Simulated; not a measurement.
# Y3As: a trial structure relaxed, part 2 of 2

Where does this trial cell of Y3As go when cell and atoms are let free?

DFT PBE, scalar-relativistic, plane waves, PAW. Earlier steps stand in the parts before.

## 4. Relaxation on the finer mesh

The end of the coarse run is made exact in the group found at a tolerance of 0.06 Å and reduced to its primitive cell.

The input, input.yaml:

```yaml
crystal:
  lattice:
    - [4.6758897585, 0.0, 0.0]
    - [0.0, 4.6758897585, 0.0]
    - [0.0, 0.0, 4.6758897585]
  atoms:
    - { symbol: "Y", position: [0.0, 0.5, 0.5] }
    - { symbol: "Y", position: [0.5, 0.0, 0.5] }
    - { symbol: "Y", position: [0.5, 0.5, 0.0] }
    - { symbol: As, position: [0.0, 0.0, 0.0] }
basis:
  ecutwfc: 420
kpoints:
  mp_grid: { grid: [10, 10, 10] }
hamiltonian:
  xc: pbe
scf:
  occupations: { method: gaussian, width: 0.1 }
output:
  forces: true
  stress: true
  eigenvalues: true
  write_density: true
  write_potential: true
  elf: true
  volumetric_format: npy
relax:
  adjacent_minimum: "off"
  f_tol: 0.01
  max_steps: 80
  cell: { stress_tol: 0.05 }
```

Run with:

```sh
$ dft run input.yaml --threads 1 --pin off --max-ram 2048MiB --backend cpu --events-out ev --progress --plain --runs-dir out
```

The program printed (excerpt; [...] marks lines left out):

```text
Warning: RAYON_NUM_THREADS=1 ignored (pool sized by the plan → 1); use --threads N
[...]
Pseudopotentials: kind: paw
Pseudopotential: Y, paw, valence charge 11, recommended cutoff 420 eV (normal), Y.paw
Pseudopotential: As, paw, valence charge 15, recommended cutoff 420 eV (normal), As.paw
Functional definition: PBE
[...]
Crystal: 4 atoms, lattice volume = 102.233 Å³
Basis set: ecut = 420 eV, 2007 PW (Γ), exchange–correlation on 64×64×64 points (8 copies of the dense FFT grid, shifted against one another)
Bands: 29, of which v1, the nominal top of the filled ones, is band 24 counted from 1 (23 counted from 0)
Symmetry: 48 space group operations
Space group: Pm-3m (ITA 221), of the structure as read, at distance tolerance 4.7e-5 Å
k-points: 56 of 1000
[...]
SCF iter   1: F=—  HF=-16403.735276 eV  |F-HF|=—  |Δ(HF+E_count)|=         —  Δρ=2.67e-3  dr2=6.39e-3  ethr=1.77e-3  ⟨swp⟩=5.2  Hψ=6022  notcnv=0
[...]
--- Stress (GPa, compression-positive) ---
       -0.002150       0.000000       0.000000
       -0.000000      -0.002150      -0.000000
        0.000000      -0.000000      -0.002150
  P = ⅓ Tr σ = -0.0021 GPa (-0.021 kbar)
--- Band table (eV; the first three rows and the last of 56) ---
[...]
--- Relaxed structure (3 steps of the walk, 3 accepted, 1 SCFs on fresh bases) ---
  F+E_penalty+E_count = -16403.73358268 eV   max|allowed force component| = 1.442e-29 eV/Å   (the final SCF, on the basis selected at the relaxed cell)
  cell:  # Å, volume = 101.2433 Å³
    - [4.660746127135335, -6.419766481290787e-35, -1.925929944387236e-34]
    - [6.419766481290787e-35, 4.660746127135335, 4.012354050806742e-36]
    - [-1.925929944387236e-34, 4.012354050806742e-36, 4.660746127135335]
  atoms:
    - { symbol: Y, position: [-1.5016649133237943e-36, 0.5, 0.5] }
    - { symbol: Y, position: [0.5, 6.972015668971433e-37, 0.5] }
    - { symbol: Y, position: [0.5, 0.5, 1.0726177952570204e-37] }
    - { symbol: As, position: [1.0726177952071432e-36, 6.972015668994861e-37, 5.363088976121076e-37] }
```

Run time: 30 s. Hardware: 1 thread of Arm Neoverse V2, shared host; peak memory 0.44 GiB.

The steps of the relaxation:

```csv
step,energy from step 1 (eV/cell),largest force component (eV/Å),pressure (GPa),volume (Å³)
1,0.0000,0.0000,-0.51,102.23
2,-0.0015,0.0000,0.16,100.93
3,-0.0016,0.0000,0.00,101.24
4,-0.0016,0.0000,0.00,101.24
```

Step 1 is the start. Step 4 repeats the geometry before it on a plane-wave basis chosen anew for that cell, so its energy need not be comparable with the rows above.

|  | before | after | change |
| --- | --- | --- | --- |
| a (Å) | 4.676 | 4.661 | -0.3 % |
| b (Å) | 4.676 | 4.661 | -0.3 % |
| c (Å) | 4.676 | 4.661 | -0.3 % |
| volume (Å³/atom) | 25.56 | 25.31 | -1.0 % |
| shortest distance (Å) | 3.306 | 3.296 | -0.3 % |
| space group (0.01 Å) | Pm-3m | Pm-3m | same |

Forces and stress were held to the start's 48 operations: a distortion of lower symmetry was not tested.

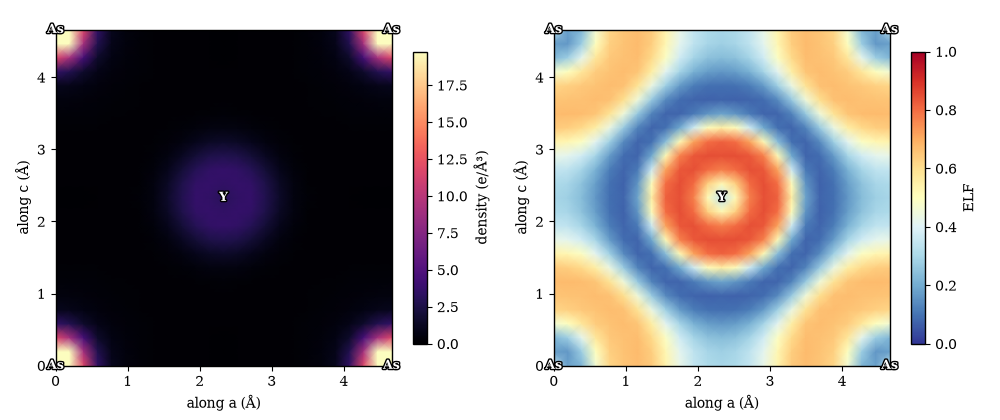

Density (left) and ELF (right) in a lattice plane of the grid's cell (edges 4.66 and 4.66 Å, at 0.000 of the third edge), which holds Y and As. Only atoms in the plane are labelled; the density scale stops at 19.78 e/Å³. Both are smooth fields of the valence electrons: close to the nuclei they are not physical.

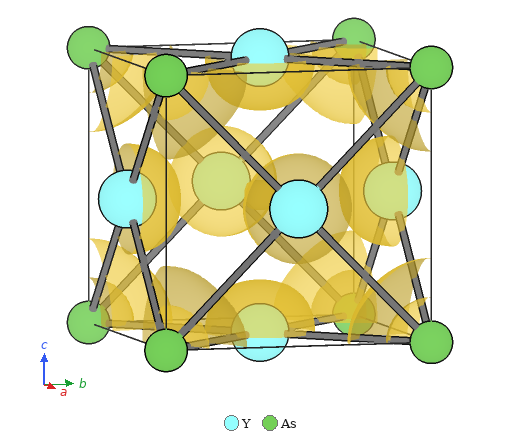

Surface of ELF = 0.61, drawn in one cell.

The highest ELF values outside the cores: 0.67 on the As–Y line, 1.2 Å from As; 0.67 beside As, off the lines to its neighbours, 1.2 Å from As; 0.64 between the atoms, 2.3 Å from Y.

## 5. Changing settings: accuracy medium

The input, input.yaml:

```yaml
crystal:
  lattice:
    - [4.6607461271, 0.0, 0.0]
    - [0.0, 4.6607461271, 0.0]
    - [0.0, 0.0, 4.6607461271]
  atoms:
    - { symbol: "Y", position: [0.0, 0.5, 0.5] }
    - { symbol: "Y", position: [0.5, 0.0, 0.5] }
    - { symbol: "Y", position: [0.5, 0.5, 0.0] }
    - { symbol: As, position: [0.0, 0.0, 0.0] }
basis:
  ecutwfc: 420
kpoints:
  mp_grid: { grid: [10, 10, 10] }
hamiltonian:
  xc: pbe
scf:
  occupations: { method: gaussian, width: 0.1 }
output:
  forces: true
  eigenvalues: true
  stress: true
accuracy: medium
```

Run with:

```sh
$ dft run input.yaml --threads 1 --pin off --max-ram 2048MiB --backend cpu --events-out ev --progress --plain --runs-dir out
```

The program printed (excerpt; [...] marks lines left out):

```text
Warning: RAYON_NUM_THREADS=1 ignored (pool sized by the plan → 1); use --threads N
[...]
[... 4 set-up lines as earlier in the session ...]
[...]
Crystal: 4 atoms, lattice volume = 101.243 Å³
Basis set: ecut = 420 eV, 1935 PW (Γ), exchange–correlation on 64×64×64 points (8 copies of the dense FFT grid, shifted against one another)
Bands: 29, of which v1, the nominal top of the filled ones, is band 24 counted from 1 (23 counted from 0)
[... 2 set-up lines as earlier in the session ...]
k-points: 56 of 1000
[...]
SCF iter   1: F=—  HF=-16403.736483 eV  |F-HF|=—  |Δ(HF+E_count)|=         —  Δρ=2.65e-3  dr2=5.94e-3  ethr=1.77e-3  ⟨swp⟩=5.2  Hψ=6062  notcnv=0
[...]
SCF iter   7: F=-16403.733583 eV  HF=-16403.733583 eV  |F-HF|=1.88e-9  |Δ(HF+E_count)|=   5.45e-8  Δρ=2.94e-6  dr2=1.07e-8  ethr=2.08e-10  ⟨swp⟩=3.0  Hψ=4581  notcnv=0
[...]
SCF converged after 7 iterations
Free energy (F): -16403.733583 eV
[...]
E sigma→0 (E₀):  -16403.724237 eV
Entropy (-TS):   -0.018691 eV (-4.673 meV/atom)
Fermi energy:    11.984824 eV
[...]
--- Forces (eV/Å), atoms counted from 1 ---
  atom   1  Y      0.00000000     0.00000000     0.00000000
  atom   2  Y      0.00000000    -0.00000000    -0.00000000
  atom   3  Y      0.00000000     0.00000000     0.00000000
  atom   4  As    -0.00000000     0.00000000     0.00000000
[...]
--- Stress (GPa, compression-positive) ---
       -0.002181       0.000000      -0.000000
        0.000000      -0.002181       0.000000
        0.000000       0.000000      -0.002181
  P = ⅓ Tr σ = -0.0022 GPa (-0.022 kbar)
--- Band table (eV; the first three rows and the last of 56) ---
[...]
```

Wall time 6.7 s (1 thread of Arm Neoverse V2, shared host); peak memory 0.41 GiB.

| run | ending | energy change | pressure (GPa) | gap (eV) | force (eV/Å) | cycles | time |
| --- | --- | --- | --- | --- | --- | --- | --- |
| step 4 | converged | 0 | 0.0 | 0.00 | 0.00 | - | 30 s |
| variant | converged | 0.0 meV/atom | 0.0 | 0.00 | 0.00 | 7 | 6.7 s |

The changed input (accuracy level) leaves the energy the same to the digits printed.

## 6. Results

What follows sums up all 2 parts. Changes of volume or cell count from the first structure of part 1.

```
                              quantity                                                                      value
symmetry at the end (tolerance 0.05 Å)                                                space group Pm-3m (No. 221)
                     conventional cell  a = 4.661 Å, b = 4.661 Å, c = 4.661 Å, α = 90.00°, β = 90.00°, γ = 90.00°
                                volume                                                              25.31 Å³/atom
              energy over the elements                                                              -0.40 eV/atom
                       gap on the mesh                                                               none (metal)
```

The space group Pm-3m (No. 221) is kept, and the volume per atom grows by 25.5 % from the first guess. It lies below the elements, which doesn't yet make it stable: competing phases were not computed in this session. No finished test with a distortion of lower symmetry is shown, so the end may be a saddle point.
